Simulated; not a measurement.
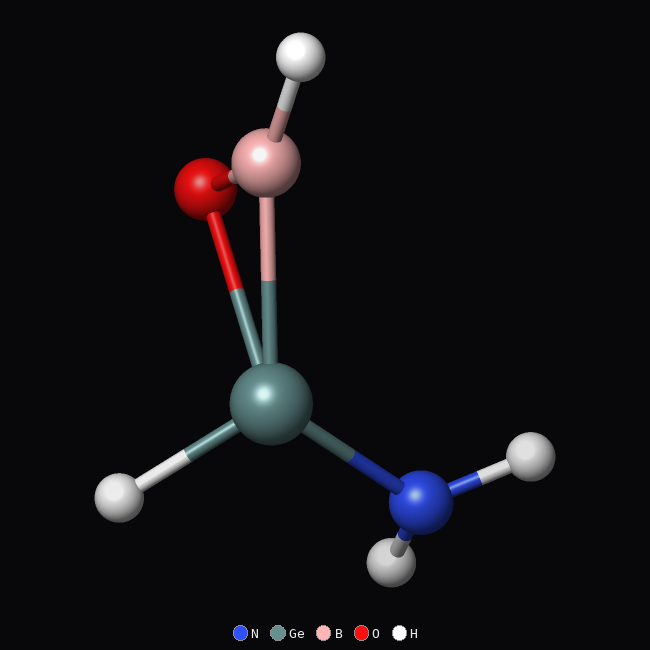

A ball-and-stick model of a molecule. Every bond is drawn as one stick, whatever its order.

The geometry was computed by an optimisation with PBE0-D4/def2-TZVP.

**Which formula does it have?**

BGeH4NO, 8 atoms: 1 boron, 1 germanium, 4 hydrogen, 1 nitrogen and 1 oxygen.

**Write the SMILES.**

[NH2][Ge@H]1[BH][O]1

**Give the symmetry (Schoenflies symbol).**

C1.

More results for the same structure follow; atom numbers are the same in all pictures, views and colours differ.

### Shape

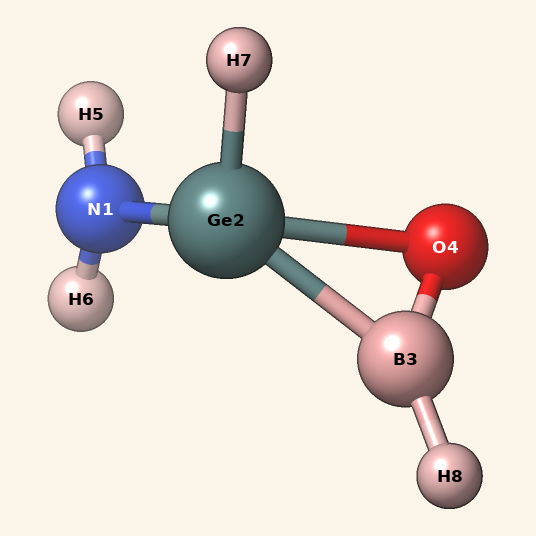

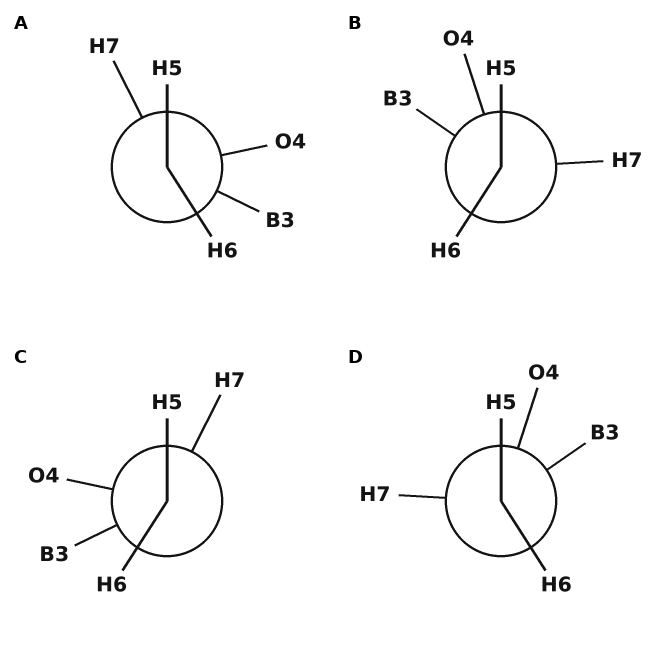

Distant atoms are faded towards the background colour. Bonds that would overlap in a projection are set slightly apart.

**Which Newman projection shows the view along N1–Ge2, with N1 in front?**

C. The torsion angle H5–N1–Ge2–O4 is −78°, synclinal (gauche).

### Levels of theory compared

Program: an electronic-structure code.

Tabulate HOMO energy (eV), dipole (D) at these levels: B3LYP-D4/def2-TZVPP; PBE-D4/def2-TZVPP; r2SCAN-D4/def2-TZVPP; ωB97M-V/def2-TZVPP.

```
               level  HOMO energy (eV)  dipole (D)
 B3LYP-D4/def2-TZVPP             −6.62        1.75
   PBE-D4/def2-TZVPP             −5.69        1.67
r2SCAN-D4/def2-TZVPP             −5.91        1.65
  ωB97M-V/def2-TZVPP             −8.87        1.77
```

### Vibrations

Harmonic vibrations computed with RKS PBE0-D4/def2-TZVP at a stationary point of the same level.

**List the wavenumbers.**

18 modes: 167, 182, 196, 330, 359, 532, 599, 698, 737, 755, 869, 934, 1521, 1571, 2139, 2674, 3599, 3709 cm⁻¹.

### Charges

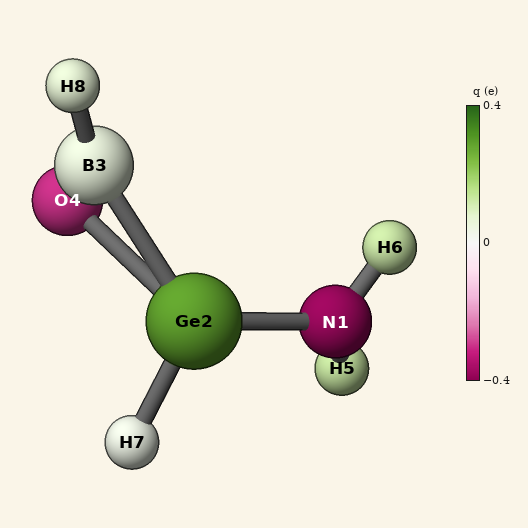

Atoms are coloured by their Mulliken charges. Method: RKS ωB97M-V/def2-TZVPP.

Give the Mulliken charges atom by atom.

```tsv
atom	value (e)
N1	−0.37
Ge2	0.28
B3	0.05
O4	−0.30
H5	0.13
H6	0.12
H7	0.03
H8	0.06
```

Mulliken values depend strongly on the basis set and can even reverse the polarity of a bond.

Wall times with 8 atoms in the input: PBE-D4/def2-TZVPP single point, 1.4 s; B3LYP-D4/def2-TZVPP single point, 2.4 s; r2SCAN-D4/def2-TZVPP single point, 2.5 s; wB97M-V/def2-TZVPP single point, 6 s; PBE0-D4/def2-TZVP relaxation, 26 s; PBE0-D4/def2-TZVP vibrational analysis, 66 s. They ran on 2 threads of Intel Xeon 6975P-C. Launch command: `dft run in.yaml --threads 2 --pin off --events-out ev --progress --plain --max-ram 4352MiB`. This isn't a like-for-like benchmark. The hosts were shared, so the times are rough. The program was a development build.
